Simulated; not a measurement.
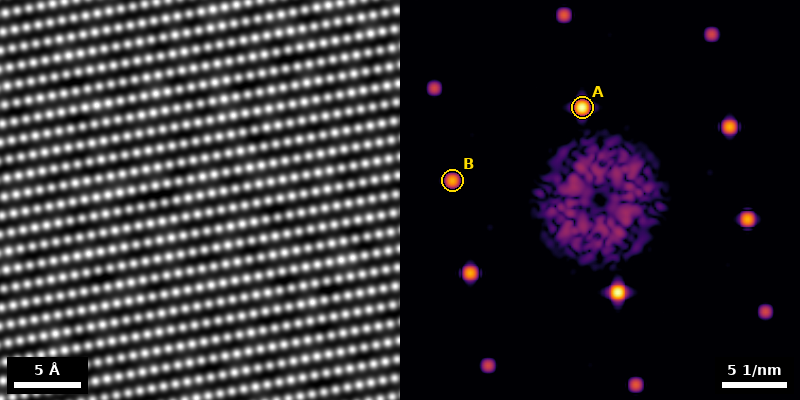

HAADF-like image of Ir (Fm-3m, No. 225) along [221]. Simulation: incoherent imaging, intensity Z^1.8 per atom, probe width 0.60 Å, thin sample. The speckle of an amorphous layer was added. Structure used: the input geometry of an electronic-structure calculation (not necessarily at equilibrium).

The right panel is the modulus of the image's Fourier transform on a logarithmic scale.

a = 3.825 Å, b = 3.825 Å, c = 3.825 Å, α = 90.00°, β = 90.00°, γ = 90.00°

Question: Index the marked spots and give their plane spacings (the zone axis points at the viewer; indices equivalent by symmetry, or all signs reversed, are as good).

Answer: A: (-2 2 0), d = 1.35 Å; B: (-2 0 4), d = 0.86 Å. A and B enclose 72°, and every spot obeys the zone law hu + kv + lw = 0 for [221].

Time and hardware: the HSE06 single point behind this took 2.1 min of wall time on 4 threads (processor not recorded). The program was a development build.
